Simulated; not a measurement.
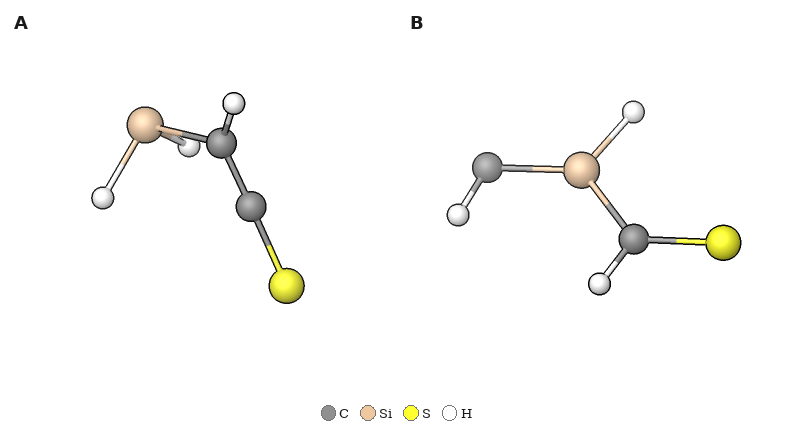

2 stationary structures of one formula. The species has charge −1 and is a spin singlet. Geometries: PBE0-D4/def2-TZVPD. Electronic energies: RHF-CCSD(T) (frozen core)/def2-TZVPPD, without zero-point energy. No frequency run is at hand to confirm each as a minimum. Each is one conformer, not always the lowest.

Question: Which is lowest in energy, and by how much?

Answer: A is lowest (Cs); B lies 153.9 kJ/mol above it (Cs).

Of two timed runs behind this (CCSD(T)/def2-TZVPPD; inputs of 7 atoms), the shorter needed 1.9 min of wall time and the longer 2.1 min, on 2 threads of Arm Neoverse V1. The hosts were shared, and the program was a development build.
